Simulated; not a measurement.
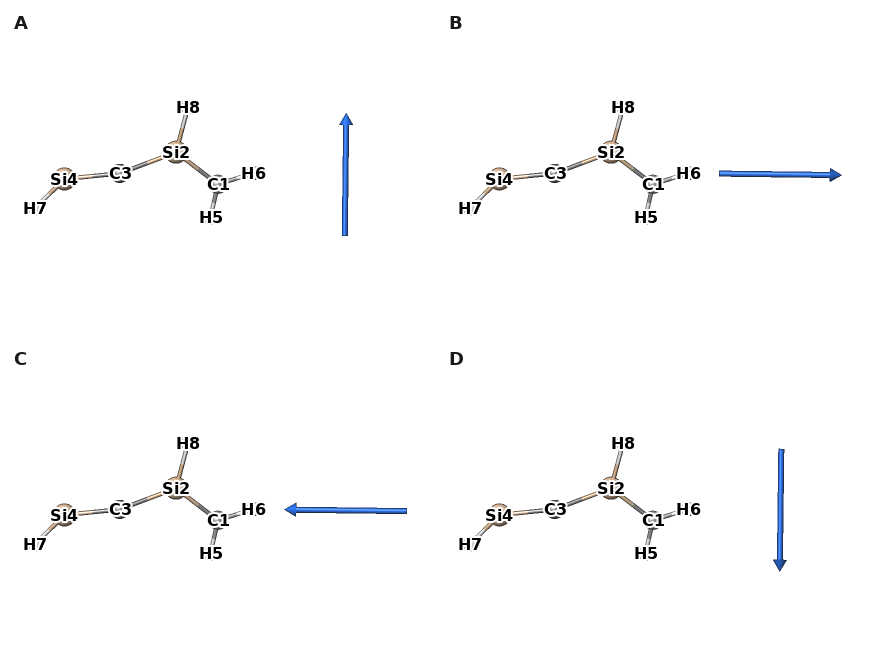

The same molecule four times, each with an arrow. The geometry was computed by an optimisation with PBE0-D4/def2-TZVP. No frequency run is at hand to confirm it as a minimum. Level of theory: RKS PBE0-D4/def2-TZVP.

**Which arrow points along the dipole moment, from the negative to the positive end?**

C. The dipole moment is 1.17 D; it points from the side of H6 to the side of H7 (the outermost atoms at the two ends).

Timing: the PBE0-D4/def2-TZVP run behind this (8 atoms in its input) needed 42 s (wall time) on 2 threads of Arm Neoverse V2. The host was shared, so the time is rough. The program was a development build.
